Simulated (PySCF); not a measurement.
## Electronic structure of C$_{4}$H$_{9}$OSi (SMILES C/C=[C]/CO[SiH3]) (doublet) in real space

```csv
atom,x (Å),y (Å),z (Å)
C,2.9970,0.8646,0.1731
C,1.5091,0.6799,0.0990
C,0.8881,-0.4539,0.0466
C,-0.4334,-1.0561,-0.0330
O,-1.4370,-0.0572,-0.0572
Si,-3.0428,-0.2255,-0.1417
H,3.3423,1.4492,-0.6787
H,3.2603,1.4056,1.0811
H,3.5044,-0.0958,0.1727
H,0.9515,1.6243,0.0919
H,-0.5999,-1.7135,0.8316
H,-0.5121,-1.6684,-0.9422
H,-3.4291,1.1751,-0.1334
H,-3.5607,-0.9840,1.0022
H,-3.4421,-0.9363,-1.3613
```

Geometry: GFN2-xTB.

The calculation used PySCF, UKS B3LYP, pcH-1 on C H O Si, non-relativistic, mean-field spin-orbit, GIAO.

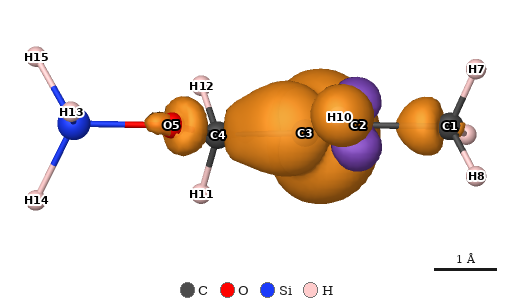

Figure 1. Isosurfaces of the spin density at +0.03 (orange) and −0.03 e/Å³ (purple), seen from one side.

Where is the unpaired spin?

Answer. The unpaired spin (1 electron) lies mostly on C3 (about 0.7) and C4 (about 0.1), in electrons by Hirshfeld's partition.

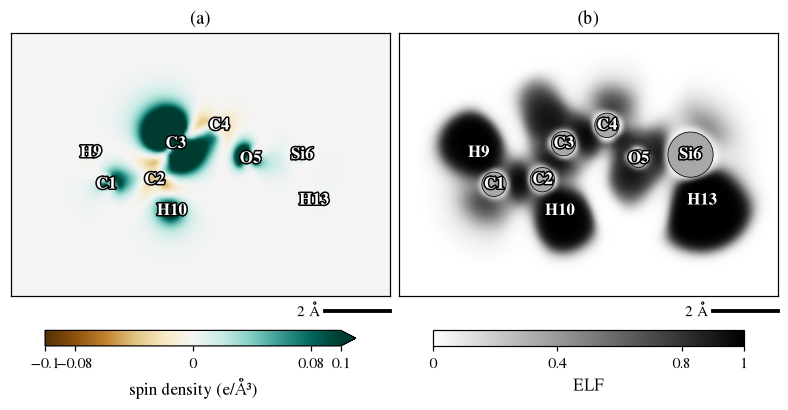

Figure 2. (a) spin density; (b) electron localisation function on the plane of atoms O5, Si6 and H13. Grey discs cover the atomic cores in the ELF map.

What does the map show?

Answer.
- The section cuts through C, O, Si and H sites.
- C–C (1.29 Å): the ELF peaks at about 0.90 between the atoms (a short, multiple covalent bond).
- C–O (1.42 Å): the ELF peaks at about 0.85 between the atoms: a polar covalent bond.
- Si–O (1.62 Å): the ELF peaks at about 0.90 between the atoms; a polar covalent bond.
- C–H (1.09 Å): the ELF climbs to about 1 towards the hydrogen, as it does in any bond to H; an ordinary covalent bond to hydrogen.
- C–C (1.45 Å): the ELF peaks at about 0.95 between the atoms; localised, covalent bonding.
- The ELF also peaks beside O5, away from the bonds: non-bonding electrons, paired or unpaired.

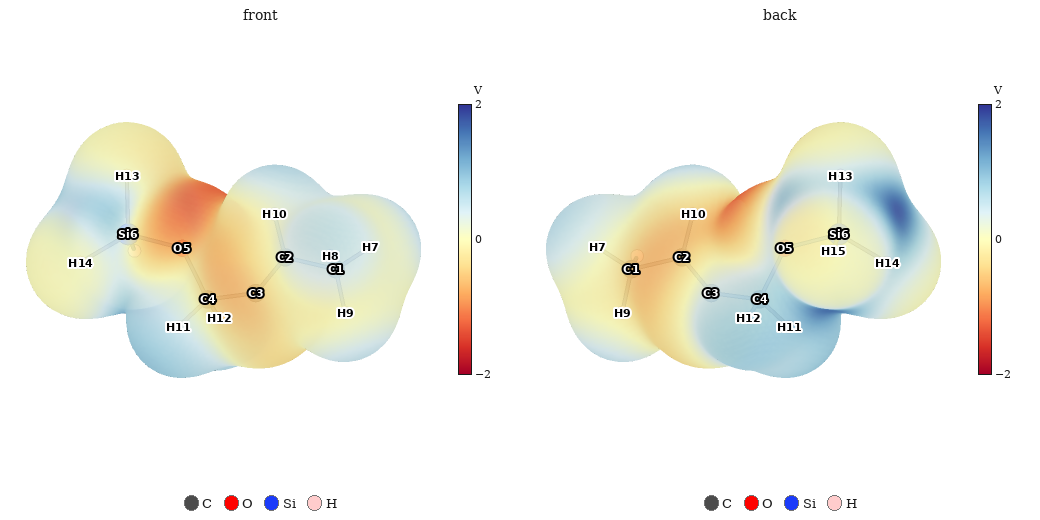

Figure 3. The molecular electrostatic potential painted on the density surface at 0.002 e/bohr³, seen from the front and from behind; the colour scale runs from red (negative) to blue (positive).

Which sites attract a positive test charge, and which a negative one?

Answer. A positive charge is drawn to the negative regions and a negative charge to the positive ones. The most negative region (about −1.2 V) lies over O5, the most positive (about +1.6 V) over Si6. O5 is a likely acceptor of a hydrogen bond.

Run time: the PySCF run behind this (15 atoms in its input) took 61 s of wall time on one thread of Arm Neoverse V2, with a peak memory of 0.93 GiB. The host was shared with other jobs, which can slow a run.
